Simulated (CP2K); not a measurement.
# AlClF2 (SMILES [F][Al]([F])[Cl]): BLYP-D3(BJ)/DZVP-MOLOPT-SR-GTH (core potential)

Aim: the energy change on altering one bond length of AlClF2 at BLYP-D3(BJ)/DZVP-MOLOPT-SR-GTH (core potential), from 2 runs. 

Program for the calculation: CP2K 2026.2.

1 further run of the same task is left out (set aside as unsound or not needed).

## 1. The system as given

AlClF2: 4 atoms, total charge 0, spin state singlet. As SMILES, `[F][Al]([F])[Cl]`. The shape is that of a PBE0-D4/def2-TZVP optimisation.

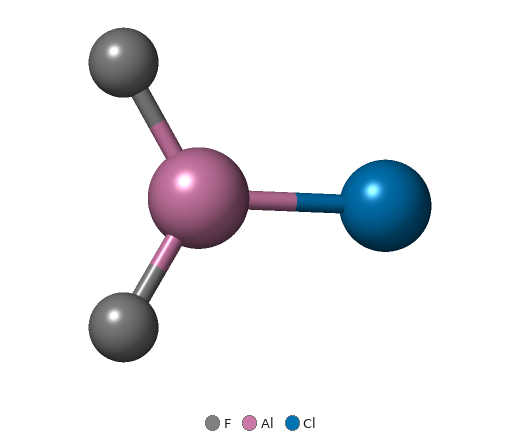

The structure, seen from a chosen angle (fluorine grey, aluminium pink, chlorine blue).

## 2. The energy at BLYP-D3(BJ)/DZVP-MOLOPT-SR-GTH (core potential)

qs.inp reads:

```
&global
  project qs
  run_type ENERGY
  print_level MEDIUM
&end global
&force_eval
  method QS
  &dft
    basis_set_file_name BASIS_MOLOPT
    potential_file_name GTH_POTENTIALS
    &qs
      method GPW
      eps_default 1.0E-10
    &end qs
    &mgrid
      cutoff 400
      rel_cutoff 50
      ngrids 4
    &end mgrid
    &poisson
      periodic NONE
      poisson_solver MULTIPOLE
    &end poisson
    &scf
      scf_guess ATOMIC
      eps_scf 1.0E-06
      max_scf 100
      added_mos 5
      &diagonalization
        algorithm STANDARD
      &end diagonalization
      &mixing
        method DIRECT_P_MIXING
        alpha 0.4
      &end mixing
    &end scf
    &xc
      &xc_functional BLYP
      &end xc_functional
      &vdw_potential
        potential_type PAIR_POTENTIAL
        &pair_potential
          type DFTD3(BJ)
          parameter_file_name dftd3.dat
          reference_functional BLYP
          r_cutoff 15
        &end pair_potential
      &end vdw_potential
    &end xc
    &print
      &moments
        periodic F
        reference COM
        max_moment 1
      &end moments
      &mo ON
        energies T
        occupation_numbers T
        ndigits 6
        &each
          qs_scf 0
        &end each
        add_last NUMERIC
      &end mo
      &hirshfeld OFF
      &end hirshfeld
    &end print
  &end dft
  &subsys
    &cell
      abc 9.3 9.6 9.2
      periodic NONE
    &end cell
    &coord
      F      0.997200     0.721760     1.149640
      Al     0.069280    -0.050750     0.053570
      F      0.273490    -1.653820    -0.164660
      Cl    -1.339980     0.982810    -1.038560
    &end coord
    &topology
      &center_coordinates
      &end center_coordinates
    &end topology
    &kind F
      basis_set DZVP-MOLOPT-SR-GTH-q7
      potential GTH-BLYP-q7
    &end kind
    &kind Al
      basis_set DZVP-MOLOPT-SR-GTH-q3
      potential GTH-BLYP-q3
    &end kind
    &kind Cl
      basis_set DZVP-MOLOPT-SR-GTH-q7
      potential GTH-BLYP-q7
    &end kind
  &end subsys
&end force_eval
```

Started as:

```sh
OMP_NUM_THREADS=1 cp2k.psmp -i qs.inp -o qs.out
```

What it wrote, shortened:

```text
CP2K| version string:                                       CP2K version 2026.2
[...]
 GLOBAL| Method name                                                        CP2K
[...]
 GLOBAL| Run type                                                         ENERGY
[...]
 DFT| Spin restricted Kohn-Sham (RKS) calculation                            RKS
 DFT| Multiplicity                                                             1
[...]
 DFT| Charge                                                                   0
[...]
 FUNCTIONAL| BECKE88:
 FUNCTIONAL| LYP:
[...]
 QS| Method:                                                                 GPW
[...]
 QS| Density cutoff [a.u.]:                                                200.0
[...]
 QS| Relative density cutoff [a.u.]:                                        25.0
[...]
                             - Atoms:                                          4
[...]
                             - Spherical basis functions:                     52
[...]
 Number of electrons:                                                         24
[...]
     1 P_Mix/Diag. 0.40E+00    0.8     1.42173074       -65.4525004502 -6.55E+01
[...]
    13 DIIS/Diag.  0.11E-05    0.8     0.00000073       -65.6692137447 -2.88E-12
  *** SCF run converged in    13 steps ***
[...]
  Overlap energy of the core charge distribution:               0.00000000931238
  Self energy of the core charge distribution:               -168.63583336075359
  Core Hamiltonian energy:                                     45.44975333168749
  Hartree energy:                                              70.59843434515615
  Exchange-correlation energy:                                -13.07645752574536
  Dispersion energy:                                           -0.00511054437032
  Total energy:                                               -65.66921374471326
[...]
                     Mulliken Population Analysis
 #  Atom  Element  Kind  Atomic population                           Net charge
       1     F        1          7.409485                             -0.409485
       2     Al       2          1.950119                              1.049881
       3     F        1          7.407902                             -0.407902
       4     Cl       3          7.232494                             -0.232494
 # Total charge                             24.000000                 -0.000000
[...]
  Dipole moment [Debye]
    X= -0.4043499E+00 Y=  0.3087230E+00 Z= -0.3194508E+00  Total=      0.6007142
 ENERGY| Total FORCE_EVAL ( QS ) energy [hartree]            -65.669213744713261
[...]
```

Run time: 12 s. Hardware: 1 thread of Arm Neoverse V1, shared host; peak memory 0.75 GiB.

## 3. The distorted shape at the same level

calc.inp reads:

```
&global
 project_name calc
 run_type ENERGY
 print_level MEDIUM
&end global

&force_eval
 method QS
 &dft
  basis_set_file_name BASIS_MOLOPT
  potential_file_name GTH_POTENTIALS
  &qs
   method GPW
   eps_default 1.0E-10
  &end qs
  &mgrid
   cutoff 400
   rel_cutoff 50
   ngrids 4
  &end mgrid
  &poisson
   periodic NONE
   poisson_solver MULTIPOLE
  &end poisson
  &scf
   scf_guess ATOMIC
   eps_scf 1.0E-06
   max_scf 40
   &ot
    minimizer CG
    preconditioner FULL_ALL
   &end ot
   &outer_scf
    eps_scf 1.0E-06
    max_scf 5
   &end outer_scf
  &end scf
  &xc
   &xc_functional BLYP
   &end xc_functional
   &vdw_potential
    potential_type PAIR_POTENTIAL
    &pair_potential
     type DFTD3(BJ)
     parameter_file_name dftd3.dat
     reference_functional BLYP
     r_cutoff 15
    &end pair_potential
   &end vdw_potential
  &end xc
  &print
   &moments
    periodic F
    reference COM
    max_moment 1
   &end moments
   &mo_cubes
    nlumo 5
    nhomo -1
    write_cube F
   &end mo_cubes
   &hirshfeld OFF
   &end hirshfeld
  &end print
 &end dft
 &subsys
  &cell
   abc 9.5 9.6 9.4
   periodic NONE
  &end cell
  &coord
   UNIT bohr
   F      2.1474583     1.5829007     2.4831927
   Al     0.1309202    -0.0959036     0.1012326
   F      0.5168212    -3.1252669    -0.3111623
   Cl    -2.5321952     1.8572417    -1.9625940
  &end coord
  &topology
   &center_coordinates
   &end center_coordinates
  &end topology
  &kind F
   basis_set DZVP-MOLOPT-SR-GTH-q7
   potential GTH-BLYP-q7
  &end kind
  &kind Al
   basis_set DZVP-MOLOPT-SR-GTH-q3
   potential GTH-BLYP-q3
  &end kind
  &kind Cl
   basis_set DZVP-MOLOPT-SR-GTH-q7
   potential GTH-BLYP-q7
  &end kind
 &end subsys
&end force_eval
```

Started as:

```sh
OMP_NUM_THREADS=1 cp2k.psmp -i calc.inp > calc.out 2>&1
```

What it wrote, shortened:

```text
CP2K| version string:                                       CP2K version 2026.2
[...]
 GLOBAL| Method name                                                        CP2K
[...]
 GLOBAL| Run type                                                         ENERGY
[...]
 DFT| Spin restricted Kohn-Sham (RKS) calculation                            RKS
 DFT| Multiplicity                                                             1
[...]
 DFT| Charge                                                                   0
[...]
 FUNCTIONAL| BECKE88:
 FUNCTIONAL| LYP:
[...]
 QS| Method:                                                                 GPW
[...]
 QS| Density cutoff [a.u.]:                                                200.0
[...]
 QS| Relative density cutoff [a.u.]:                                        25.0
[...]
                             - Atoms:                                          4
[...]
                             - Spherical basis functions:                     52
[...]
 Number of electrons:                                                         24
[...]
     1 OT CG       0.15E+00    0.7     0.19519964       -64.1639948580 -6.42E+01
[...]
    34 OT CG       0.74E-01    0.9     0.00000066       -65.6500568463 -3.48E-11
  *** SCF run converged in    34 steps ***
[...]
  Overlap energy of the core charge distribution:               0.00000000508997
  Self energy of the core charge distribution:               -168.63583336075359
  Core Hamiltonian energy:                                     45.17803229158115
  Hartree energy:                                              70.82378473458826
  Exchange-correlation energy:                                -13.01107196814982
  Dispersion energy:                                           -0.00496854861529
  Total energy:                                               -65.65005684625933
[...]
  Dipole moment [Debye]
    X= -0.1013101E+01 Y= -0.6677880E-01 Z= -0.9927016E+00  Total=      1.4199609
[...]
 HOMO - LUMO gap [eV] :    5.707879
 ENERGY| Total FORCE_EVAL ( QS ) energy [hartree]            -65.650056846259332
[...]
```

Run time: 44 s. Hardware: 1 thread of Arm Neoverse V1, shared host; peak memory 0.75 GiB.

## 4. What came out

Level: BLYP-D3(BJ)/DZVP-MOLOPT-SR-GTH (core potential).

```
                                                          quantity          value
                                         first shape: total energy   -65.66921 Eh
                                        first shape: dipole moment         0.60 D
                                          first shape: HOMO energy       -8.20 eV
                                          first shape: LUMO energy       -2.09 eV
                                        first shape: HOMO–LUMO gap        6.11 eV
                                    first shape: dispersion energy  -13.42 kJ/mol
                                     distorted shape: total energy   -65.65006 Eh
                                    distorted shape: dipole moment         1.42 D
                                      distorted shape: HOMO energy       -8.38 eV
                                      distorted shape: LUMO energy       -2.68 eV
                                    distorted shape: HOMO–LUMO gap        5.71 eV
                                distorted shape: dispersion energy  -13.04 kJ/mol
energy change with the F1–Al2 bond stretched from 1.631 to 1.875 Å       0.521 eV
```

With the F1–Al2 bond stretched from 1.631 to 1.875 Å the energy rises by 0.52 eV (50.3 kJ/mol). The first shape isn't relaxed at this level, so the change isn't measured from a minimum.
